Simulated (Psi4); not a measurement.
# B2PLYP/def2-SVP (density fitting for correlation) run of C4H6 (methylenecyclopropane)

What is the energy change on altering one bond length of C4H6 (methylenecyclopropane) at B2PLYP/def2-SVP (density fitting for correlation)? Input form: a QCSchema input.

Program for the calculation: Psi4 1.11.

1 further run of the same task is left out (set aside as unsound or not needed).

## Step 1: The molecule

C4H6 has 10 atoms, charge 0, and is taken as a singlet. As SMILES, `C=C1CC1`. Geometry: relaxed at PBE0-D4/def2-TZVP.

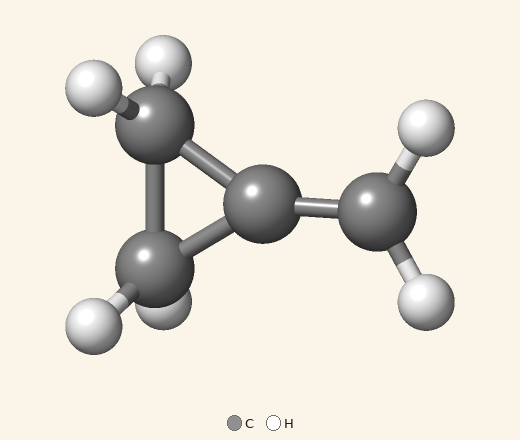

Viewed from a chosen angle; carbon grey, hydrogen white.

## Step 2: The energy at B2PLYP/def2-SVP (density fitting for correlation)

The input, job.json:

```json
{
  "schema_name": "qcschema_input",
  "schema_version": 1,
  "molecule": {
    "schema_name": "qcschema_molecule",
    "schema_version": 2,
    "symbols": ["C", "C", "C", "C", "H", "H", "H", "H", "H", "H"],
    "geometry": [-2.3556381, 1.41599068, -1.56335153, -0.50493482, 0.30405693, -0.33508624, 1.0577364, -1.93608111, 0.02736323, 1.42872744, 0.441629, 1.62276451, -3.37225406, 0.44812965, -3.0573501, -2.92338742, 3.33536661, -1.12070208, 0.23081115, -3.57683581, 0.93847579, 2.48786224, -2.37676524, -1.37500252, 3.10404524, 1.57221434, 1.27467696, 0.84705084, 0.37227605, 3.58819307],
    "molecular_charge": 0,
    "molecular_multiplicity": 1,
    "fix_symmetry": "c1"
  },
  "driver": "energy",
  "model": {
    "method": "b2plyp",
    "basis": "def2-SVP"
  },
  "keywords": {
    "puream": true,
    "e_convergence": 1e-09,
    "d_convergence": 1e-08,
    "scf_type": "pk",
    "dft_radial_points": 99,
    "dft_spherical_points": 590,
    "num_frozen_docc": 4
  }
}
```

Run with:

```sh
$ psi4 --qcschema job.json -n 1 --memory 2200MB
```

stdout:

```text
[...]
  Running in c1 symmetry.
[...]
  Nuclear repulsion =  109.841328048220618
[...]
  Multiplicity = 1
[...]
  Nalpha       = 15
  Nbeta        = 15
[...]
    Number of basis functions: 86
[...]
   @RKS iter   1:  -155.30517976465154   -2.17764e-01   6.34567e-03 DIIS/ADIIS
[...]
   @RKS iter  10:  -155.48370676729360   -3.11502e-11   9.49996e-09 DIIS
[...]
    Orbital Energies [Eh]
    ---------------------
    Doubly Occupied:
       1A    -10.634288     2A    -10.630287     3A    -10.630030
       4A    -10.619351     5A     -0.981396     6A     -0.818210
       7A     -0.695642     8A     -0.611255     9A     -0.550821
      10A     -0.540325    11A     -0.501696    12A     -0.434442
      13A     -0.366904    14A     -0.349076    15A     -0.304643
[...]
  @RKS Final Energy:  -155.48370676729360
   => Energetics <=
    Nuclear Repulsion Energy =            109.8413280482206176
    One-Electron Energy =                -425.0858020972904114
    Two-Electron Energy =                 171.1993609662447398
    DFT Exchange-Correlation Energy =     -11.4385936844685236
    Empirical Dispersion Energy =           0.0000000000000000
    VV10 Nonlocal Energy =                  0.0000000000000000
    Total Energy =                       -155.4837067672935973
[...]
 Multipole Moments:
 ------------------------------------------------------------------------------------
     Multipole            Electronic (a.u.)      Nuclear  (a.u.)        Total (a.u.)
 ------------------------------------------------------------------------------------
 L = 1.  Multiply by 2.5417464519 to convert [e a0] to [Debye]
 Dipole X            :         -0.3029091            0.4120741            0.1091650
 Dipole Y            :          0.1828208           -0.2484925           -0.0656717
 Dipole Z            :         -0.2009684            0.2734950            0.0725266
 Magnitude           :                                                    0.1465943
[...]
```

The result, in JSON:

```text
{
 "driver": "energy",
 "model": {
  "method": "b2plyp",
  "basis": "def2-SVP"
 },
 "success": true,
 "return_result": -155.66193601432,
 "properties": {
  "calcinfo_nbasis": 86,
  "calcinfo_nmo": 86,
  "calcinfo_nalpha": 15,
  "calcinfo_nbeta": 15,
  "calcinfo_natom": 10,
  "nuclear_repulsion_energy": 109.84132804822062,
  "return_energy": -155.66193601432,
  "scf_one_electron_energy": -425.0858020972904,
  "scf_two_electron_energy": 171.19936096624474,
  "scf_xc_energy": -11.438593684468524,
  "scf_dipole_moment": [0.10916504543866368, -0.065671668092875, 0.0725266213306377],
  "scf_total_energy": -155.4837067672936,
  "scf_iterations": 10
 }
}
```

Run time: 23 s. Hardware: 1 thread of Intel Xeon Platinum 8259CL at 2.50GHz (Skylake/Cascade Lake), shared host; peak memory 0.95 GiB.

## Step 3: The distorted shape at the same level

The input, c4h6.json:

```json
{
 "schema_name": "qcschema_input",
 "schema_version": 1,
 "molecule": {
  "schema_name": "qcschema_molecule",
  "schema_version": 2,
  "symbols": ["C", "C", "C", "C", "H", "H", "H", "H", "H", "H"],
  "geometry": [-2.10759454, 1.90814717, -1.8366475, -0.25689126, 0.79621343, -0.60838221, 1.30577997, -1.44392461, -0.24593274, 1.676771, 0.93378549, 1.34946854, -3.1242105, 0.94028615, -3.33064607, -2.67534386, 3.8275231, -1.39399805, 0.23081115, -3.57683581, 0.93847579, 2.7359058, -1.88460875, -1.64829849, 3.3520888, 2.06437083, 1.00138099, 1.0950944, 0.86443254, 3.3148971],
  "molecular_charge": 0,
  "molecular_multiplicity": 1,
  "fix_symmetry": "c1",
  "fix_com": true,
  "fix_orientation": true
 },
 "driver": "energy",
 "model": {
  "method": "b2plyp",
  "basis": "def2-SVP"
 },
 "keywords": {
  "puream": true,
  "e_convergence": 1e-09,
  "d_convergence": 1e-08,
  "scf_type": "pk",
  "dft_radial_points": 99,
  "dft_spherical_points": 590,
  "num_frozen_docc": 4
 }
}
```

Run with:

```sh
$ psi4 --qcschema c4h6.json -n 1 --memory 2200MB
```

stdout:

```text
[...]
  Running in c1 symmetry.
[...]
  Nuclear repulsion =  108.714692188664486
[...]
  Multiplicity = 1
[...]
  Nalpha       = 15
  Nbeta        = 15
[...]
    Number of basis functions: 86
[...]
   @RKS iter   1:  -155.24984837727368   -2.90691e-01   6.49571e-03 ADIIS/DIIS
[...]
   @RKS iter  11:  -155.44507748715932   -4.03588e-12   6.81972e-09 DIIS
[...]
    Orbital Energies [Eh]
    ---------------------
    Doubly Occupied:
       1A    -10.657028     2A    -10.637191     3A    -10.633312
       4A    -10.622483     5A     -0.982036     6A     -0.820087
       7A     -0.684248     8A     -0.605413     9A     -0.546135
      10A     -0.528880    11A     -0.502280    12A     -0.409904
      13A     -0.368313    14A     -0.348571    15A     -0.304706
[...]
  @RKS Final Energy:  -155.44507748715932
   => Energetics <=
    Nuclear Repulsion Energy =            108.7146921886644861
    One-Electron Energy =                -422.8218991170444951
    Two-Electron Energy =                 170.0560463172478194
    DFT Exchange-Correlation Energy =     -11.3939168760270935
    Empirical Dispersion Energy =           0.0000000000000000
    VV10 Nonlocal Energy =                  0.0000000000000000
    Total Energy =                       -155.4450774871593239
[...]
 Multipole Moments:
 ------------------------------------------------------------------------------------
     Multipole            Electronic (a.u.)      Nuclear  (a.u.)        Total (a.u.)
 ------------------------------------------------------------------------------------
 L = 1.  Multiply by 2.5417464519 to convert [e a0] to [Debye]
 Dipole X            :         -5.2093324            5.3227368            0.1134044
 Dipole Y            :        -15.3536925           15.4004969            0.0468045
 Dipole Z            :          9.2054473           -9.1671522            0.0382951
 Magnitude           :                                                    0.1285214
[...]
```

The result, in JSON:

```text
{
 "driver": "energy",
 "model": {
  "method": "b2plyp",
  "basis": "def2-SVP"
 },
 "success": true,
 "return_result": -155.62546135893967,
 "properties": {
  "calcinfo_nbasis": 86,
  "calcinfo_nmo": 86,
  "calcinfo_nalpha": 15,
  "calcinfo_nbeta": 15,
  "calcinfo_natom": 10,
  "nuclear_repulsion_energy": 108.71469218866449,
  "return_energy": -155.62546135893967,
  "scf_one_electron_energy": -422.8218991170445,
  "scf_two_electron_energy": 170.05604631724782,
  "scf_xc_energy": -11.393916876027093,
  "scf_dipole_moment": [0.11340444428937602, 0.04680445063545058, 0.03829510265899572],
  "scf_total_energy": -155.44507748715932,
  "scf_iterations": 11
 }
}
```

Wall time 25 s (1 thread of Intel Xeon Platinum 8259CL at 2.50GHz (Skylake/Cascade Lake), shared host); peak memory 0.94 GiB.

## Step 4: Outcome

At B2PLYP/def2-SVP (density fitting for correlation), 4 core orbitals frozen:

| quantity | value |
| --- | --- |
| first shape: total energy | -155.66194 Eh |
| first shape: HOMO energy (SCF part's orbitals) | -8.29 eV |
| first shape: LUMO energy (SCF part's orbitals) | 1.82 eV |
| first shape: HOMO–LUMO gap (SCF part's orbitals) | 10.11 eV |
| distorted shape: total energy | -155.62546 Eh |
| distorted shape: HOMO energy (SCF part's orbitals) | -8.29 eV |
| distorted shape: LUMO energy (SCF part's orbitals) | 1.28 eV |
| distorted shape: HOMO–LUMO gap (SCF part's orbitals) | 9.57 eV |
| energy change with the C3–H7 bond stretched from 1.085 to 1.411 Å | 0.993 eV |

In words: With the C3–H7 bond stretched from 1.085 to 1.411 Å the energy rises by 0.99 eV (22.9 kcal/mol). The first shape isn't relaxed at this level, so the change isn't measured from a minimum.
